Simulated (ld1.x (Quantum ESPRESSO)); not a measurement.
**Lu: generating and testing a TM potential**

Do these settings give a usable potential? It is generated, then checked for transferability, scattering, ghosts and hardness.

Method: ld1.x (Quantum ESPRESSO) 7.5, PBE, scalar-relativistic.

### Step 1. Starting point

Typed settings, in words:

| Quantity | Value |
| --- | --- |
| element | lutetium (Lu, Z = 71) |
| type | norm-conserving Troullier–Martins (Kleinman–Bylander form) |
| frozen core | [Kr] 4d10 |
| valence charge | 25 |
| reference configuration | 4f14 5s2 5p6 5d1 6s2 6p0 |
| partial waves | 5s (bound): rc 2.05 bohr; 5d (bound): rc 2.50 bohr; 4f (bound): rc 1.20 bohr; 5p (bound): rc 1.25 bohr |
| occupied shells without a wave | 6s |
| local potential | the p channel |
| core correction | a·sin(br)/r model core inside 1.00 bohr |

The nodes and maxima of the atom's own shells, from an earlier all-electron run, set the scale for the radii.

All-electron outer shells of the reference configuration (PBE, scalar-relativistic, ld1.x):

```csv
shell,level (eV),outermost node (bohr),outermost maximum (bohr)
4p,-358.18,0.25,0.47
4d,-191.92,0.23,0.48
5s,-61.06,0.57,1.04
5p,-31.66,0.61,1.19
4f,-9.62,–,0.47
6s,-4.66,1.41,3.08
5d,-1.75,0.68,1.84
6p,-1.34,1.73,4.26
```

### Step 2. Generation

Lu.in reads:

```
 &input
   title='Lu', zed=71., rel=1, dft='PBE', iswitch=3,
   config='[Xe] 4f14 5d1 6s2 6p0',
   nld=4, rlderiv=2.70, eminld=-6.0, emaxld=5.0, deld=0.02
 /
 &inputp
   pseudotype=2, tm=.true., lloc=1,
   nlcc=.true., rcore=1.00,
   file_pseudopw='Lu.UPF', file_wfcaegen='ae.wfc', file_wfcncgen='nc.wfc', file_beta='beta', file_chi='chi'
 /
4
5S  1  0   2.00   0.00  2.05  2.05  0.0
5D  3  2   1.00   0.00  2.50  2.50  0.0
4F  4  3  14.00   0.00  1.20  1.20  0.0
5P  2  1   6.00   0.00  1.25  1.25  0.0
 &test
   configts(1)='4f14 5s2 5p6 5d1 6s2 6p0'
 /
```

On the command line:

```
$ ld1.x < Lu.in > Lu.out
```

The output, Lu.out (without the banner and most projector matrices):

```text
     Program LD1 v.7.5
     --------------------------- All-electron run ----------------------------

     Lu
     scalar relativistic calculation

     atomic number is 71.00
     dft =PBE   lsd =0 sic =0 latt =0  beta=0.20 tr2=1.0E-14
     Exchange-correlation= PBE
                           (   1   4   3   4   0   0   0)
     mesh =1271 r(mesh) = 100.71756 a.u. xmin = -7.00 dx = 0.01250
     1 Ry =  13.60569312 eV, c = 137.03599908

     n l     nl                  e(Ry)          e(Ha)          e(eV)
     1 0     1S 1( 2.00)     -4648.5360     -2324.2680    -63246.5547
     2 0     2S 1( 2.00)      -791.2845      -395.6422    -10765.9736
     2 1     2P 1( 6.00)      -696.0548      -348.0274     -9470.3078
     3 0     3S 1( 2.00)      -179.3236       -89.6618     -2439.8215
     3 1     3P 1( 6.00)      -150.7516       -75.3758     -2051.0794
     4 0     4S 1( 2.00)       -35.6988       -17.8494      -485.7065
     4 1     4P 1( 6.00)       -26.3256       -13.1628      -358.1779
     3 2     3D 1(10.00)      -116.4756       -58.2378     -1584.7315
     5 0     5S 1( 2.00)        -4.4877        -2.2439       -61.0585
     5 1     5P 1( 6.00)        -2.3270        -1.1635       -31.6611
     4 2     4D 1(10.00)       -14.1055        -7.0527      -191.9148
     4 3     4F 1(14.00)        -0.7073        -0.3537        -9.6238
     5 2     5D 1( 1.00)        -0.1286        -0.0643        -1.7493
     6 0     6S 1( 2.00)        -0.3424        -0.1712        -4.6591
     6 1     6P 1( 0.00)        -0.0988        -0.0494        -1.3448

     final scf error:  8.3E-15 reached in  37 iterations

     Etot =  -29126.697660 Ry,  -14563.348830 Ha, -396288.910042 eV

     Ekin =   31830.985536 Ry,   15915.492768 Ha,  433082.621009 eV
     Encl =  -71781.075823 Ry,  -35890.537911 Ha, -976631.289685 eV
     Eh   =   11423.681959 Ry,    5711.840979 Ha,  155427.111063 eV
     Exc  =    -600.289331 Ry,    -300.144666 Ha,   -8167.352428 eV

     normalization and overlap integrals

     s(1S/1S) =  1.000000  <r> =   0.0193  <r2> =    0.0005  r(max) =   0.0121
     s(2S/2S) =  1.000000  <r> =   0.0818  <r2> =    0.0079  r(max) =   0.0689
     s(2P/2P) =  1.000000  <r> =   0.0729  <r2> =    0.0065  r(max) =   0.0564
     s(3S/3S) =  1.000000  <r> =   0.2126  <r2> =    0.0517  r(max) =   0.1969
     s(3P/3P) =  1.000000  <r> =   0.2123  <r2> =    0.0523  r(max) =   0.1920
     s(4S/4S) =  1.000000  <r> =   0.4779  <r2> =    0.2579  r(max) =   0.4437
     s(4P/4P) =  1.000000  <r> =   0.5078  <r2> =    0.2935  r(max) =   0.4664
     s(3D/3D) =  1.000000  <r> =   0.1925  <r2> =    0.0434  r(max) =   0.1572
     s(5S/5S) =  1.000000  <r> =   1.1711  <r2> =    1.5453  r(max) =   1.0380
     s(5P/5P) =  1.000000  <r> =   1.3946  <r2> =    2.2180  r(max) =   1.1910
     s(4D/4D) =  1.000000  <r> =   0.5475  <r2> =    0.3481  r(max) =   0.4782
     s(4F/4F) =  1.000000  <r> =   0.7246  <r2> =    0.7011  r(max) =   0.4664
     s(5D/5D) =  1.000000  <r> =   2.9304  <r2> =   11.0633  r(max) =   1.8447
     s(6S/6S) =  1.000000  <r> =   3.6444  <r2> =   15.1664  r(max) =   3.0797
     s(6P/6P) =  1.000000  <r> =   5.3952  <r2> =   33.9240  r(max) =   4.2623

     ------------------------ End of All-electron run ------------------------

     --------------------- Generating NC pseudopotential ---------------------

      Generating local pot.: lloc=1, matching radius rcloc =   1.2500

      Computing core charge for nlcc:

       r > 1.01 : true rho core
       r < 1.01 : rho core = a sin(br)/r    a=   7.64  b=   2.75

      Integrated core pseudo-charge :   5.29

      Wfc   5S  rcut= 2.039  Using Troullier-Martins method

      Wfc   5D  rcut= 2.490  Using Troullier-Martins method

      Wfc   4F  rcut= 1.206  Using Troullier-Martins method

     ------------------- End of pseudopotential generation -------------------

     [... the all-electron block is printed once more ...]


     Computing logarithmic derivative in   2.70091

       Warning: n=4, l=3 expected 0 nodes, found 1
       Setting wfc to zero for this iteration
       (This warning will only be printed once per wavefunction)

       Warning: n=1, l=0 expected 0 nodes, found 1
       Setting wfc to zero for this iteration
       (This warning will only be printed once per wavefunction)

     Computing logarithmic derivative in   2.70091
     Computing the partial wave expansion
     R is outside the sphere for l=    0 j= 0.00
       no projector for channel:   1
     R is outside the sphere for l=    2 j= 0.00
     R is outside the sphere for l=    3 j= 0.00

     ---------------------- Testing the pseudopotential ----------------------

     Lu
     scalar relativistic calculation

     atomic number is 71.00   valence charge is 25.00
     dft =PBE   lsd =0 sic =0 latt =0  beta=0.20 tr2=1.0E-14
     mesh =1271 r(mesh) = 100.71756 xmin = -7.00 dx = 0.01250

     n l     nl             e AE (Ry)        e PS (Ry)    De AE-PS (Ry)
     4 3     4F   1(14.00)       -0.70733       -0.70733       -0.00000
     1 0     5S   1( 2.00)       -4.48772       -4.48772       -0.00000
     2 1     5P   1( 6.00)       -2.32704       -2.32707        0.00003
     3 2     5D   1( 1.00)       -0.12857       -0.12857       -0.00000
     2 0     6S   1( 2.00)       -0.34244       -0.37707        0.03464  !
     3 1     6P   1( 0.00)       -0.09884       -0.09927        0.00043

     eps = 6.7E-15  iter = 24

     Etot =  -29126.697660 Ry,  -14563.348830 Ha, -396288.910042 eV
     Etotps =  -539.417584 Ry,    -269.708792 Ha,   -7339.150107 eV

     Ekin =     571.736082 Ry,     285.868041 Ha,    7778.865673 eV
     Encl =   -1054.580664 Ry,    -527.290332 Ha,  -14348.300885 eV
     Ehrt =     511.543286 Ry,     255.771643 Ha,    6959.900967 eV
     Ecxc =     -58.065233 Ry,     -29.032616 Ha,    -790.017739 eV
     (Ecc =      -5.582353 Ry,      -2.791177 Ha,     -75.951782 eV)
     Epseu=    -510.051054 Ry,    -255.025527 Ha,   -6939.598123 eV

     ---------------------- End of pseudopotential test ----------------------
```

Wall time 2.6 s (1 thread of Neoverse-V1, shared host). (Generation and the later configuration tests together.)

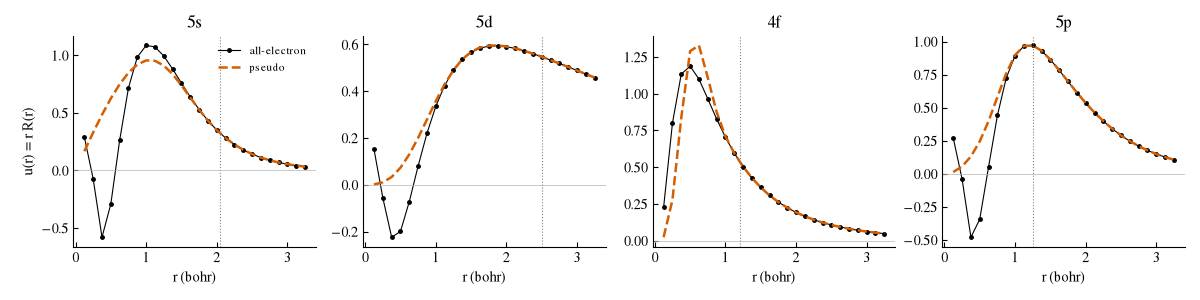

Bound waves of the atom and their pseudo partners (5s, 5d, 4f, 5p), with the matching radii dotted. The curves join 26 sampled radii, too few to resolve the innermost nodes.

### Step 3. Transferability test

Lu.test.in reads:

```
 &input
   title='Lu', zed=71., rel=1, dft='PBE', iswitch=2,
   config='[Xe] 4f14 5d1 6s2 6p0'
 /
 &test
   file_pseudo='Lu.UPF', nconf=8,
   configts(1)='4f14 5s2 5p6 5d1 6s2 6p0',
   configts(2)='4f14 5s2 5p6 5d1 6s1 6p0',
   configts(3)='4f14 5s2 5p6 5d1 6s0 6p0',
   configts(4)='4f14 5s2 5p6 5d0 6s0 6p0',
   configts(5)='4f14 5s1 5p6 5d1 6s2 6p0',
   configts(6)='4f14 5s2 5p6 5d2 6s0 6p0',
   configts(7)='4f13 5s2 5p6 5d2 6s2 6p0',
   configts(8)='4f14 5s2 5p6 5d1 6s0 6p1'
 /
```

On the command line:

```
$ ld1.x < Lu.test.in > Lu.test.out
```

Lu.test.out, the pseudopotential blocks, each with the warnings that came before it:

```text
     Warning: n=1, l=0 expected 0 nodes, found 1
     Warning: n=4, l=3 expected 0 nodes, found 1
     ---------------------- Testing the pseudopotential ----------------------

     Lu
     scalar relativistic calculation

     atomic number is 71.00   valence charge is 25.00
     dft =PBE   lsd =0 sic =0 latt =0  beta=0.20 tr2=1.0E-14
     mesh =1271 r(mesh) = 100.71756 xmin = -7.00 dx = 0.01250

     n l     nl             e AE (Ry)        e PS (Ry)    De AE-PS (Ry)
     4 3     4F   1(14.00)       -0.70733       -0.70733       -0.00000
     1 0     5S   1( 2.00)       -4.48772       -4.48772       -0.00000
     2 1     5P   1( 6.00)       -2.32704       -2.32707        0.00003
     3 2     5D   1( 1.00)       -0.12857       -0.12857       -0.00000
     2 0     6S   1( 2.00)       -0.34244       -0.37707        0.03464  !
     3 1     6P   1( 0.00)       -0.09884       -0.09926        0.00043

     eps = 3.8E-15  iter = 18

     Etot =  -29126.697660 Ry,  -14563.348830 Ha, -396288.910042 eV
     Etotps =  -539.417582 Ry,    -269.708791 Ha,   -7339.150092 eV

     Ekin =     571.736083 Ry,     285.868042 Ha,    7778.865699 eV
     Encl =   -1054.580663 Ry,    -527.290332 Ha,  -14348.300878 eV
     Ehrt =     511.543285 Ry,     255.771643 Ha,    6959.900961 eV
     Ecxc =     -58.065233 Ry,     -29.032616 Ha,    -790.017739 eV
     (Ecc =      -5.582353 Ry,      -2.791177 Ha,     -75.951782 eV)
     Epseu=    -510.051055 Ry,    -255.025528 Ha,   -6939.598135 eV

     ---------------------- End of pseudopotential test ----------------------

     ---------------------- Testing the pseudopotential ----------------------

     Lu
     [...]
     n l     nl             e AE (Ry)        e PS (Ry)    De AE-PS (Ry)
     4 3     4F   1(14.00)       -1.20018       -1.24337        0.04319  !
     1 0     5S   1( 2.00)       -4.98116       -5.01888        0.03772  !
     2 1     5P   1( 6.00)       -2.82057       -2.85463        0.03406  !
     3 2     5D   1( 1.00)       -0.57837       -0.60901        0.03063  !
     2 0     6S   1( 1.00)       -0.75043       -0.82694        0.07651  !
     3 1     6P   1( 0.00)       -0.44222       -0.47370        0.03149  !

     eps = 4.1E-15  iter = 17

     Etot =  -29126.156336 Ry,  -14563.078168 Ha, -396281.544964 eV
     Etotps =  -538.821716 Ry,    -269.410858 Ha,   -7331.042913 eV
     dEtot_ae =       0.541323 Ry
     dEtot_ps =       0.595867 Ry,   Delta E=      -0.054543 Ry

     [...]
     ---------------------- End of pseudopotential test ----------------------

     ---------------------- Testing the pseudopotential ----------------------

     Lu
     [...]
     n l     nl             e AE (Ry)        e PS (Ry)    De AE-PS (Ry)
     4 3     4F   1(14.00)       -1.78679       -1.88207        0.09527  !
     1 0     5S   1( 2.00)       -5.56918       -5.64944        0.08026  !
     2 1     5P   1( 6.00)       -3.40536       -3.47717        0.07181  !
     3 2     5D   1( 1.00)       -1.10711       -1.17212        0.06501  !
     2 0     6S   1( 0.00)       -1.21097       -1.33721        0.12625  !
     3 1     6P   1( 0.00)       -0.83773       -0.91124        0.07352  !

     eps = 6.1E-15  iter = 11

     Etot =  -29125.180370 Ry,  -14562.590185 Ha, -396268.266270 eV
     Etotps =  -537.743861 Ry,    -268.871931 Ha,   -7316.377955 eV
     dEtot_ae =       1.517289 Ry
     dEtot_ps =       1.673721 Ry,   Delta E=      -0.156432 Ry

     [...]
     ---------------------- End of pseudopotential test ----------------------

     ---------------------- Testing the pseudopotential ----------------------

     Lu
     [...]
     n l     nl             e AE (Ry)        e PS (Ry)    De AE-PS (Ry)
     4 3     4F   1(14.00)       -2.66105       -2.75684        0.09579  !
     1 0     5S   1( 2.00)       -6.44622       -6.52626        0.08005  !
     2 1     5P   1( 6.00)       -4.26010       -4.33687        0.07676  !
     3 2     5D   1( 0.00)       -1.84397       -1.91810        0.07413  !
     2 0     6S   1( 0.00)       -1.80314       -1.97423        0.17109  !
     3 1     6P   1( 0.00)       -1.33444       -1.45052        0.11607  !

     eps = 1.8E-15  iter = 10

     Etot =  -29123.713530 Ry,  -14561.856765 Ha, -396248.308892 eV
     Etotps =  -536.207385 Ry,    -268.103692 Ha,   -7295.473127 eV
     dEtot_ae =       2.984130 Ry
     dEtot_ps =       3.210198 Ry,   Delta E=      -0.226068 Ry

     [...]
     ---------------------- End of pseudopotential test ----------------------

     ---------------------- Testing the pseudopotential ----------------------

     Lu
     [...]
     n l     nl             e AE (Ry)        e PS (Ry)    De AE-PS (Ry)
     4 3     4F   1(14.00)       -1.67803       -1.70047        0.02244  !
     1 0     5S   1( 1.00)       -5.41269       -5.41371        0.00102
     2 1     5P   1( 6.00)       -3.19901       -3.19038       -0.00863  !
     3 2     5D   1( 1.00)       -0.79112       -0.78717       -0.00395
     2 0     6S   1( 2.00)       -0.85967       -0.92996        0.07030  !
     3 1     6P   1( 0.00)       -0.50453       -0.51702        0.01249  !

     eps = 8.5E-15  iter = 14

     Etot =  -29121.768534 Ry,  -14560.884267 Ha, -396221.845874 eV
     Etotps =  -534.483054 Ry,    -267.241527 Ha,   -7272.012414 eV
     dEtot_ae =       4.929125 Ry
     dEtot_ps =       4.934528 Ry,   Delta E=      -0.005403 Ry

     [...]
     ---------------------- End of pseudopotential test ----------------------

     ---------------------- Testing the pseudopotential ----------------------

     Lu
     [...]
     n l     nl             e AE (Ry)        e PS (Ry)    De AE-PS (Ry)
     4 3     4F   1(14.00)       -1.07155       -1.15540        0.08385  !
     1 0     5S   1( 2.00)       -4.84799       -4.91850        0.07051  !
     2 1     5P   1( 6.00)       -2.69642       -2.75536        0.05894  !
     3 2     5D   1( 2.00)       -0.50032       -0.54910        0.04878  !
     2 0     6S   1( 0.00)       -0.69895       -0.78871        0.08976  !
     3 1     6P   1( 0.00)       -0.40959       -0.15609       -0.25350  !

     eps = 2.5E-15  iter = 12

     Etot =  -29125.970615 Ry,  -14562.985308 Ha, -396279.018100 eV
     Etotps =  -538.592413 Ry,    -269.296206 Ha,   -7327.923087 eV
     dEtot_ae =       0.727044 Ry
     dEtot_ps =       0.825170 Ry,   Delta E=      -0.098125 Ry

     [...]
     ---------------------- End of pseudopotential test ----------------------

     ---------------------- Testing the pseudopotential ----------------------

     Lu
     [...]
     n l     nl             e AE (Ry)        e PS (Ry)    De AE-PS (Ry)
     4 3     4F   1(13.00)       -1.23343       -1.22450       -0.00894  !
     1 0     5S   1( 2.00)       -4.79016       -4.82157        0.03140  !
     2 1     5P   1( 6.00)       -2.56246       -2.54564       -0.01682  !
     3 2     5D   1( 2.00)       -0.20595       -0.19306       -0.01289  !
     2 0     6S   1( 2.00)       -0.36812       -0.41818        0.05006  !
     3 1     6P   1( 0.00)       -0.10219       -0.10123       -0.00096

     eps = 3.3E-15  iter = 17

     Etot =  -29125.894740 Ry,  -14562.947370 Ha, -396277.985769 eV
     Etotps =  -538.615738 Ry,    -269.307869 Ha,   -7328.240436 eV
     dEtot_ae =       0.802919 Ry
     dEtot_ps =       0.801845 Ry,   Delta E=       0.001074 Ry

     [...]
     ---------------------- End of pseudopotential test ----------------------

     ---------------------- Testing the pseudopotential ----------------------

     Lu
     [...]
     n l     nl             e AE (Ry)        e PS (Ry)    De AE-PS (Ry)
     4 3     4F   1(14.00)       -1.30701       -1.38053        0.07352  !
     1 0     5S   1( 2.00)       -5.08955       -5.14903        0.05948  !
     2 1     5P   1( 6.00)       -2.92704       -2.97848        0.05144  !
     3 2     5D   1( 1.00)       -0.65993       -0.70090        0.04096  !
     2 0     6S   1( 0.00)       -0.81108       -0.89757        0.08649  !
     3 1     6P   1( 1.00)       -0.49521       -0.52511        0.02990  !

     eps = 4.3E-15  iter = 12

     Etot =  -29125.844210 Ry,  -14562.922105 Ha, -396277.298270 eV
     Etotps =  -538.458821 Ry,    -269.229410 Ha,   -7326.105475 eV
     dEtot_ae =       0.853449 Ry
     dEtot_ps =       0.958762 Ry,   Delta E=      -0.105312 Ry

     [...]
     ---------------------- End of pseudopotential test ----------------------
```

The tests as a table, with energies relative to 4f14 5s2 5p6 5d1 6s2 6p0.

```tsv
valence configuration	charge	ΔE all-electron (eV)	error AE − PS (meV)
4f14 5s2 5p6 5d1 6s1 6p0	+1	7.365	-742
4f14 5s2 5p6 5d1 6s0 6p0	+2	20.644	-2128
4f14 5s2 5p6 5d0 6s0 6p0	+3	40.601	-3076
4f14 5s1 5p6 5d1 6s2 6p0	+1	67.064	-74
4f14 5s2 5p6 5d2 6s0 6p0	+1	9.892	-1335
4f13 5s2 5p6 5d2 6s2 6p0	0	10.924	+15
4f14 5s2 5p6 5d1 6s0 6p1	+1	11.612	-1433
```

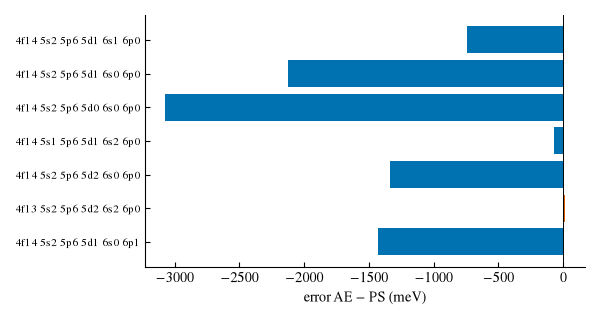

Error of the potential in each test configuration.

### Step 4. Does it scatter like the atom?

Taken from the files of the generation run. The phase is arctan(r·u′/u) with u = r·R, unwrapped, with energies in Ry. A pole is an energy at which the radial function vanishes at the test radius. The pseudo phase is shifted by a multiple of π to meet the all-electron one at the reference energy. Levels narrower than the energy grid can be missing from the poles. The last column is the largest difference on the grid between −1 and +1 Ry.

| channel | radius (bohr) | reference (Ry) | poles AE | poles PS | window around the reference with phases within 0.05 rad (Ry) | largest difference near zero (rad) |
| --- | --- | --- | --- | --- | --- | --- |
| s | 2.70 | -4.49 | -4.45, 2.67 | -4.45, 1.84 | below -0.9 | 0.388 |
| p | 2.70 | -2.33 | -2.18, 4.29 | -2.18, 4.20 | the whole range | 0.020 |
| d | 2.70 | -0.13 | 0.76 | 0.76 | the whole range | 0.000 |
| f | 2.70 | -0.71 | -0.69, 4.05 | -0.69, 4.29 | below 1.5 | 0.006 |

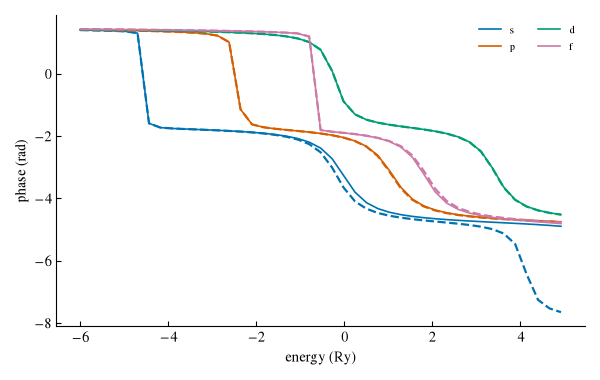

Phases by channel: all-electron solid, pseudo dashed.

### Step 5. Plane-wave convergence, by spherical Bessel functions

This step uses the generator's waves and projectors in a separate script. Basis: spherical Bessel functions vanishing at 20 bohr, q² up to the cutoff; potential fixed at the reference.

All-electron valence levels (Ry): 5s -4.4877, 6s -0.3424, 5d -0.1286, 4f -0.7073, 5p -2.3270, 6p -0.0988. The lowest levels of each channel (Ry) by cutoff; the last column sums, over occupied levels, occupation times the distance from the level at 400 Ry. A positive value at high cutoff is not a bound level.

```tsv
cutoff (Ry)	s #1	s #2	d #1	f #1	p #1	p #2	Σ f·Δε (mRy)
8	-4.4593	-0.3653	-0.0500	0.0969	-2.0056	-0.0790	13342.8
25	-4.4860	-0.3762	-0.1283	0.0969	-2.2424	-0.0947	11768.9
50	-4.4877	-0.3769	-0.1286	0.0969	-2.3228	-0.0990	11281.6
100	-4.4877	-0.3770	-0.1286	0.0969	-2.3267	-0.0992	11257.3
180	-4.4877	-0.3771	-0.1286	-0.4432	-2.3271	-0.0992	3694.0
300	-4.4877	-0.3771	-0.1286	-0.7066	-2.3271	-0.0992	5.9
400	-4.4877	-0.3771	-0.1286	-0.7070	-2.3271	-0.0992	0.0
```

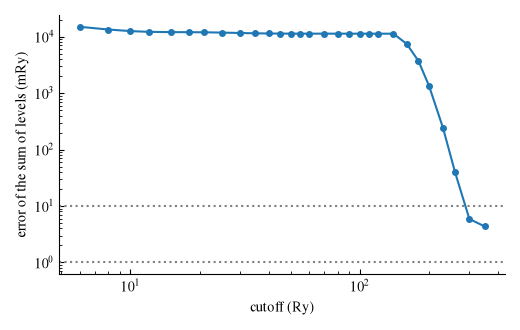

Occupation-weighted error of the valence levels against the cutoff; the dotted lines mark 10 and 1 mRy.

The sum stays within 10 mRy from 300 Ry and within 1 mRy only somewhere over 300 Ry. The sum leaves out empty levels, which can need more. Ghost test: no level below the all-electron spectrum of its channel (s, d, f, p tested).

### Step 6. What came out

| quantity | value |
| --- | --- |
| cutoffs for 10 and 1 mRy, occupied levels | 300 Ry and over 300 Ry |
| bound ghosts | none found |
| largest miss of a reference level | 471 meV (6s) |
| largest test error (AE − PS) | -3076 meV, for 4f14 5s2 5p6 5d0 6s0 6p0 |
| largest phase difference near zero energy, channels read | 0.388 rad |

Already in the reference configuration the 6s level is off by 471 meV; it has no partial wave or projector of its own. By total energies transferability is poor: the largest error is 3076 meV on 40.6 eV, for 4f14 5s2 5p6 5d0 6s0 6p0. The potential is very hard: the looser tolerance needs 300 Ry. The tighter tolerance needs over 300 Ry, and converged work needs a cutoff nearer that. The slowest occupied level is 4f: taken alone it needs 300 Ry to come within 1 mRy, against 100 Ry for 5p. It is free of bound ghosts as far as tested. Near zero energy the largest phase difference among the channels read is 0.39 rad, in the s channel. In the s channel the atom's pole at 2.67 Ry sits lower, at 1.84 Ry, in the pseudo curve. These are tests on the free atom; a crystal test is still owed.
